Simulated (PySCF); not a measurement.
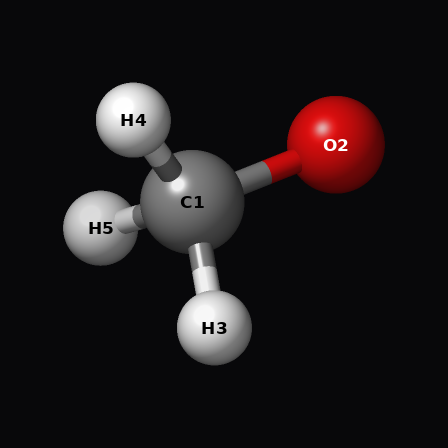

Charge 0, doublet. Computed geometry: PBE0-D3(BJ)/def2-SVP optimisation. No frequency run is at hand to confirm it as a minimum. Method: UKS PBE, IGLO-III on C O, pcH-1 on H, non-relativistic (PySCF 2.14.0). The run warned: orbitally degenerate or nearly so: second-order g, spin-orbit hyperfine and D do not apply. Fermi-contact and spin-dipolar terms alone, no spin-orbit part.

> Which nucleus has the largest dipolar (anisotropic) hyperfine coupling?

17O at O2: principal values −249.4, 124.2, 125.2 MHz.

List the isotropic and dipolar parts for the most strongly coupled nuclei, one of each equivalent set. Atoms whose distances differ by more than 0.02 Å in this geometry are listed apart.

| atom | isotope | a_iso (MHz) | dipolar part (MHz) |
| --- | --- | --- | --- |
| O2 | 17O | −27.1 | −249.4, 124.2, 125.2 |
| H3 | 1H | 225.2 | −9.1, −4.0, 13.1 |
| H4 | 1H | −7.1 | −5.1, −5.0, 10.2 |
| C1 | 13C | −35.8 | −8.9, 2.2, 6.8 |

The PySCF run behind this (5 atoms in its input) took 3.8 s of wall time on one thread (processor not recorded).
